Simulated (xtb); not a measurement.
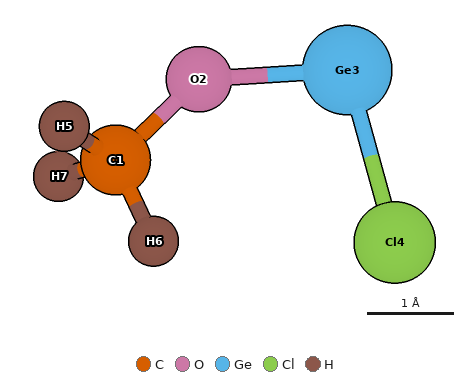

Fig. 1: The structure (ball-and-stick view, seen at a tilt; atoms are numbered from 1 in the order of the input). Sticks mark near contacts. Bond lengths as drawn: Cl–Ge 2.20 Å, C–H 1.10 Å, C–O 1.41 Å and Ge–O 1.74 Å.

# Frequency calculation, with input and output: CH3ClGeO

- system: CH3ClGeO, SMILES C[O][Ge][Cl]
- method: GFN1-xTB (xtb 6.7.1)

The geometry was optimised with GFN1-xTB.

## Log
```
* xtb version 6.7.1
   ID    Z sym.   atoms
    1    6 C      1
    2    8 O      2
    3   32 Ge     3
    4   17 Cl     4
    5    1 H      5-7

           -------------------------------------------------
          |                Calculation Setup                |
           -------------------------------------------------

          program call               : xtb mol.xyz --hess --gfn1 -I xcontrol
          coordinate file            : mol.xyz
          omp threads                :                     1

########################################################################
[WARNING] Please study the warnings concerning your input carefully
-1- prog_main_parseArguments: The use of '--gfn1' is discouraged, please use '--gfn 1' next time
########################################################################

           -------------------------------------------------
          |                 G F N 1 - x T B                 |
           -------------------------------------------------

      * Hamiltonian:
        H0-scaling (s, p, d)           1.850000    2.250000    2.000000
        zeta-weighting                 0.000000
      * Dispersion:
        s8                             2.400000
        a1                             0.630000
        a2                             5.000000
        s9                             0.000000
      * Repulsion:
        kExp                           1.500000
        rExp                           1.000000
      * Coulomb:
        alpha                          2.000000
        third order                    atomic
        anisotropic                    false
      * Halogen bond correction:
        rad-scale                      1.300000
        damping                        0.440000

          ...................................................
          :                      SETUP                      :
          :.................................................:
          :  # basis functions                  34          :
          :  # atomic orbitals                  32          :
          :  # shells                           16          :
          :  # electrons                        24          :
          :  # halogen bonds                     1          :
          :  max. iterations                   250          :
          :  Hamiltonian                  GFN1-xTB          :
          :  restarted?                      false          :
          :  GBSA solvation                  false          :
          :  PC potential                    false          :
          :  electronic temp.          300.0000000     K    :
          :  accuracy                    1.0000000          :
          :  -> integral cutoff          0.2500000E+02      :
          :  -> integral neglect         0.1000000E-07      :
          :  -> SCF convergence          0.1000000E-05 Eh   :
          :  -> wf. convergence          0.2000000E-04 e    :
          :  Broyden damping             0.4000000          :
          :  net charge                          0          :
          :  unpaired electrons                  0          :
          ...................................................

 iter      E             dE          RMSdq      gap      omega  full diag
   1    -14.4229197 -0.144229E+02  0.636E+00    3.84       0.0  T
   2    -14.4543152 -0.313956E-01  0.372E+00    3.58       1.0  T
   3    -14.4447546  0.956065E-02  0.135E+00    3.49       1.0  T
   4    -14.4558753 -0.111208E-01  0.591E-01    3.43       1.0  T
   5    -14.4582671 -0.239180E-02  0.102E-01    3.47       1.0  T
   6    -14.4583078 -0.407018E-04  0.250E-02    3.47       1.5  T
   7    -14.4583099 -0.202364E-05  0.275E-03    3.48      13.8  T
   8    -14.4583099 -0.242397E-07  0.145E-03    3.48      26.1  T
   9    -14.4583099 -0.685258E-08  0.325E-04    3.48     116.4  T
  10    -14.4583099 -0.109207E-09  0.104E-04    3.48     365.2  T
  11    -14.4583099 -0.114458E-09  0.992E-06    3.48    3808.3  T

   *** convergence criteria satisfied after 11 iterations ***

         #    Occupation            Energy/Eh            Energy/eV
      -------------------------------------------------------------
         1        2.0000           -0.8773600             -23.8742
       ...           ...                  ...                  ...
         6        2.0000           -0.5518052             -15.0154
         7        2.0000           -0.5129828             -13.9590
         8        2.0000           -0.4641699             -12.6307
         9        2.0000           -0.4590956             -12.4926
        10        2.0000           -0.4485798             -12.2065
        11        2.0000           -0.4459355             -12.1345
        12        2.0000           -0.4070052             -11.0752 (HOMO)
        13                         -0.2792045              -7.5975 (LUMO)
        14                         -0.1662294              -4.5233
        15                         -0.1350708              -3.6755
        16                         -0.1142823              -3.1098
        17                         -0.1132465              -3.0816
       ...                                ...                  ...
        32                          0.4648775              12.6500
      -------------------------------------------------------------
                  HL-Gap            0.1278007 Eh            3.4776 eV
             Fermi-level           -0.3431048 Eh           -9.3364 eV

 SCC (total)                   0 d,  0 h,  0 min,  0.009 sec
 SCC setup                      ...        0 min,  0.000 sec (  0.957%)
 Dispersion                     ...        0 min,  0.000 sec (  0.335%)
 classical contributions        ...        0 min,  0.000 sec (  0.180%)
 integral evaluation            ...        0 min,  0.002 sec ( 23.795%)
 iterations                     ...        0 min,  0.003 sec ( 31.733%)
 molecular gradient             ...        0 min,  0.004 sec ( 41.419%)
 printout                       ...        0 min,  0.000 sec (  1.456%)

         :::::::::::::::::::::::::::::::::::::::::::::::::::::
         ::                     SUMMARY                     ::
         :::::::::::::::::::::::::::::::::::::::::::::::::::::
         :: total energy             -14.394550169564 Eh    ::
         :: gradient norm              0.000017070796 Eh/a0 ::
         :: HOMO-LUMO gap              3.477633994722 eV    ::
         ::.................................................::
         :: SCC energy               -14.458309904833 Eh    ::
         :: -> electrostatic           0.048119429389 Eh    ::
         :: repulsion energy           0.066024603088 Eh    ::
         :: dispersion energy         -0.002264867819 Eh    ::
         :: halogen bond corr.         0.000000000000 Eh    ::
         :: add. restraining           0.000000000000 Eh    ::
         :: total charge               0.000000000000 e     ::
         :::::::::::::::::::::::::::::::::::::::::::::::::::::

           -------------------------------------------------
          |                Numerical Hessian                |
           -------------------------------------------------
step length          :   0.00500
SCC accuracy         :   1.00000
Hessian scale factor :   1.00000
frozen atoms in %    :   0.00000    0
RMS gradient         :   0.00002
estimated CPU  time      0.01 min

writing file <hessian>.

 projected vibrational frequencies (cm⁻¹)
eigval :       -0.00    -0.00     0.00     0.00     0.00     0.00
eigval :       45.73   132.59   168.55   282.08   327.14   485.00
eigval :     1126.92  1178.68  1182.68  1442.91  1477.99  1478.57
eigval :     2978.03  3000.35  3006.25
           -------------------------------------------------
          |                Property Printout                |
           -------------------------------------------------

    * Orbital Energies and Occupations

         #    Occupation            Energy/Eh            Energy/eV
      -------------------------------------------------------------
         1        2.0000           -0.8773600             -23.8742
         2        2.0000           -0.7447035             -20.2644
         3        2.0000           -0.6415537             -17.4576
         4        2.0000           -0.5806645             -15.8007
         5        2.0000           -0.5550749             -15.1044
         6        2.0000           -0.5518051             -15.0154
         7        2.0000           -0.5129828             -13.9590
         8        2.0000           -0.4641699             -12.6307
         9        2.0000           -0.4590956             -12.4926
        10        2.0000           -0.4485798             -12.2065
        11        2.0000           -0.4459354             -12.1345
        12        2.0000           -0.4070053             -11.0752 (HOMO)
        13                         -0.2792046              -7.5975 (LUMO)
        14                         -0.1662295              -4.5233
        15                         -0.1350709              -3.6755
        16                         -0.1142824              -3.1098
        17                         -0.1132465              -3.0816
        18                         -0.0804258              -2.1885
        19                         -0.0673814              -1.8335
        20                         -0.0393326              -1.0703
        21                         -0.0303296              -0.8253
        22                         -0.0150214              -0.4088
        23                         -0.0075401              -0.2052
       ...                                ...                  ...
        32                          0.4648775              12.6500
      -------------------------------------------------------------
                  HL-Gap            0.1278007 Eh            3.4776 eV
             Fermi-level           -0.3431049 Eh           -9.3364 eV

  Mulliken/CM5 charges         n(s)   n(p)   n(d)
     1C     0.17755  0.05960   0.973  2.850  0.000
     2O    -0.49493 -0.58224   1.691  4.804  0.000
     3Ge    0.50676  0.52389   1.727  1.461  0.306
     4Cl   -0.22812 -0.21702   1.944  5.287 -0.002
     5H     0.01378  0.07243   0.986  0.000  0.000
     6H     0.01117  0.07091   0.989  0.000  0.000
     7H     0.01378  0.07243   0.986  0.000  0.000

Wiberg/Mayer (AO) data.
largest (>0.10) Wiberg bond orders for each atom

 ---------------------------------------------------------------------------
     #   Z sym  total        # sym  WBO       # sym  WBO       # sym  WBO
 ---------------------------------------------------------------------------
     1   6 C    3.926 --     6 H    0.985     5 H    0.983     7 H    0.983
                             2 O    0.946
     2   8 O    2.191 --     3 Ge   1.169     1 C    0.946
     3  32 Ge   2.456 --     4 Cl   1.242     2 O    1.169
     4  17 Cl   1.296 --     3 Ge   1.242
     5   1 H    1.018 --     1 C    0.983
     6   1 H    1.018 --     1 C    0.985
     7   1 H    1.018 --     1 C    0.983
 ---------------------------------------------------------------------------

Topologies differ in total number of bonds
Writing topology from bond orders to xtbtopo.mol

 dipole moment from electron density (au)
     X       Y       Z
   0.4782   0.2525   0.2623  total (Debye):    1.528

           -------------------------------------------------
          |               Frequency Printout                |
           -------------------------------------------------
 projected vibrational frequencies (cm⁻¹)
eigval :       -0.00    -0.00     0.00     0.00     0.00     0.00
eigval :       45.73   132.59   168.55   282.08   327.14   485.00
eigval :     1126.92  1178.68  1182.68  1442.91  1477.99  1478.57
eigval :     2978.03  3000.35  3006.25
 reduced masses (amu)
   1: 36.57   2: 40.35   3: 52.85   4: 58.49   5: 38.12   6: 16.71   7:  1.60   8: 22.95
   9: 17.86  10: 23.67  11: 48.06  12: 27.85  13: 14.04  14:  3.80  15:  3.94  16:  2.39
  17:  1.45  18:  1.48  19:  1.27  20:  1.92  21:  1.99
 IR intensities (km·mol⁻¹)
Molecule has the following symmetry elements: (sigma)
It seems to be the Cs point group
   1:  0.33   2:  0.14   3:  0.09   4:  0.08   5:  0.09   6:  0.24   7:  0.10   8:  8.63
   9: 29.51  10: 13.79  11:176.83  12:128.11  13:110.31  14:  2.87  15:  6.34  16:  0.22
  17:  8.48  18:  6.66  19: 69.45  20: 40.46  21: 43.81
 Raman intensities (Ä⁴*amu⁻¹)
   1:  0.00   2:  0.00   3:  0.00   4:  0.00   5:  0.00   6:  0.00   7:  0.00   8:  0.00
   9:  0.00  10:  0.00  11:  0.00  12:  0.00  13:  0.00  14:  0.00  15:  0.00  16:  0.00
  17:  0.00  18:  0.00  19:  0.00  20:  0.00  21:  0.00
 output can be read by thermo (or use thermo option).
 writing <g98.out> molden fake output.
 recommended (thermochemical) frequency scaling factor: 1.0
           -------------------------------------------------
          |             Thermodynamic Functions             |
           -------------------------------------------------

cs  symmetry found (for desy threshold:  0.10E+00) used in thermo

          ...................................................
          :                      SETUP                      :
          :.................................................:
          :  # frequencies                          15      :
          :  # imaginary freq.                       0      :
          :  linear?                             false      :
          :  only rotor calc.                    false      :
          :  symmetry                               cs      :
          :  rotational number                       1      :
          :  scaling factor                  1.0000000      :
          :  rotor cutoff                   50.0000000 cm⁻¹ :
          :  imag. cutoff                  -20.0000000 cm⁻¹ :
          :.................................................:

    mode    ω/cm⁻¹     T·S(HO)/kcal·mol⁻¹    T·S(FR)/kcal·mol⁻¹   T·S(vib)
   ------------------------------------------------------------------------
       1     45.73    -1.48892 ( 41.17%)    -1.08239 ( 58.83%)    -1.24977
       2    132.59    -0.86704 ( 98.02%)    -0.76743 (  1.98%)    -0.86506
       3    168.55    -0.73094 ( 99.23%)    -0.69639 (  0.77%)    -0.73067
       4    282.08    -0.45349 ( 99.90%)    -0.54390 (  0.10%)    -0.45357
   ------------------------------------------------------------------------

   temp. (K)  partition function   enthalpy   heat capacity  entropy
                                   cal/mol     cal/K/mol   cal/K/mol   J/K/mol
 298.15  VIB   36.5                 2052.660     10.734     13.223
         ROT  0.173E+06              888.752      2.981     26.945
         INT  0.629E+07             2941.413     13.715     40.168
         TR   0.159E+28             1481.254      4.968     40.684
         TOT                        4422.6665    18.6828    80.8511   338.2811

       T/K    H(0)-H(T)+PV         H(T)/Eh          T*S/Eh         G(T)/Eh
   ------------------------------------------------------------------------
    298.15    0.704797E-02    0.487691E-01    0.384150E-01    0.103541E-01
   ------------------------------------------------------------------------

         :::::::::::::::::::::::::::::::::::::::::::::::::::::
         ::                  THERMODYNAMIC                  ::
         :::::::::::::::::::::::::::::::::::::::::::::::::::::
         :: total free energy         -14.384196022668 Eh   ::
         ::.................................................::
         :: total energy              -14.394550169565 Eh   ::
         :: zero point energy           0.041721158743 Eh   ::
         :: G(RRHO) w/o ZPVE           -0.031367011847 Eh   ::
         :: G(RRHO) contrib.            0.010354146896 Eh   ::
         :::::::::::::::::::::::::::::::::::::::::::::::::::::

           -------------------------------------------------
          | TOTAL ENERGY              -14.394550169565 Eh   |
          | TOTAL ENTHALPY            -14.345781043184 Eh   |
          | TOTAL FREE ENERGY         -14.384196022668 Eh   |
          | GRADIENT NORM               0.000017094485 Eh/α |
          | HOMO-LUMO GAP               3.477634100143 eV   |
           -------------------------------------------------

------------------------------------------------------------------------
------------------------------------------------------------------------
 total:
 *  cpu-time:     0 d,  0 h,  0 min,  0.335 sec
 * ratio c/w:     1.000 speedup
 SCF:
 *  cpu-time:     0 d,  0 h,  0 min,  0.009 sec
 * ratio c/w:     0.999 speedup
 analytical hessian:
 *  cpu-time:     0 d,  0 h,  0 min,  0.317 sec
 * ratio c/w:     1.000 speedup
```

## Standard error
```
normal termination of xtb
```

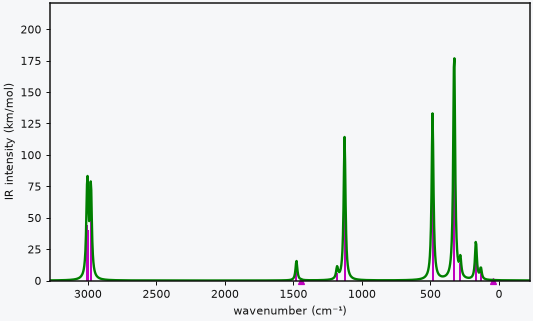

Fig. 2: Harmonic infrared spectrum, unscaled: sticks (degenerate modes added up, dark ones marked on the axis) with a Lorentzian envelope of 16 cm⁻¹ full width, scaled to the tallest stick. 15 modes from 46 to 3006 cm⁻¹, none imaginary. The strongest line is at 327 cm⁻¹ (177 km/mol). All modes, in cm⁻¹ (km/mol): 46 (0.1), 133 (8.6), 169 (30), 282 (13.8), 327 (177), 485 (128), 1127 (110), 1179 (2.9), 1183 (6.3), 1443 (0.2), 1478 (8.5), 1479 (6.7), 2978 (69), 3000 (40), 3006 (44).

This output came from the following input.

## The input (mol.xyz)
```
7

C      0.47744800     0.73233800     0.01789200
O      0.50463200    -0.53238000     0.63503100
Ge    -0.40750600    -2.01710500     0.60665100
Cl    -1.95193600    -1.49305900    -0.87161100
H      0.37787900     1.51314700     0.77990100
H     -0.35425700     0.82963900    -0.68952800
H      1.41494000     0.89932000    -0.52383600
```

## File .CHRG
```
0
```

## File .UHF
```
0
```

## File xcontrol
```
$hess
   sccacc=1
$end
```

Command:
```bash
xtb mol.xyz --hess --gfn1 -I xcontrol | tee out.txt
```

## Results in brief

```json
{"quantity": "outcome", "value": "converged"}
{"quantity": "electrons treated", "value": "24"}
{"quantity": "total energy", "value": "−14.394550 hartree"}
{"quantity": "dispersion energy", "value": "−0.002265 hartree"}
{"quantity": "basis functions", "value": "34"}
{"quantity": "HOMO", "value": "−11.08 eV"}
{"quantity": "LUMO", "value": "−7.60 eV"}
{"quantity": "zero-point energy", "value": "0.041721 hartree"}
{"quantity": "dipole moment", "value": "1.53 D"}
{"quantity": "wavenumbers, lowest and highest", "value": "46 and 3006 cm⁻¹"}
{"quantity": "hardware", "value": "1 thread of Intel Xeon @ 2.50GHz (Skylake/Cascade Lake), 64 GiB of memory available, shared host"}
{"quantity": "peak memory", "value": "0.071 GiB"}
```

Settings chosen away from the usual ones: method = gfn1-xtb; task = frequencies; x = {"hess_scc_accuracy": 1}; geo = {"prev": "A"}.
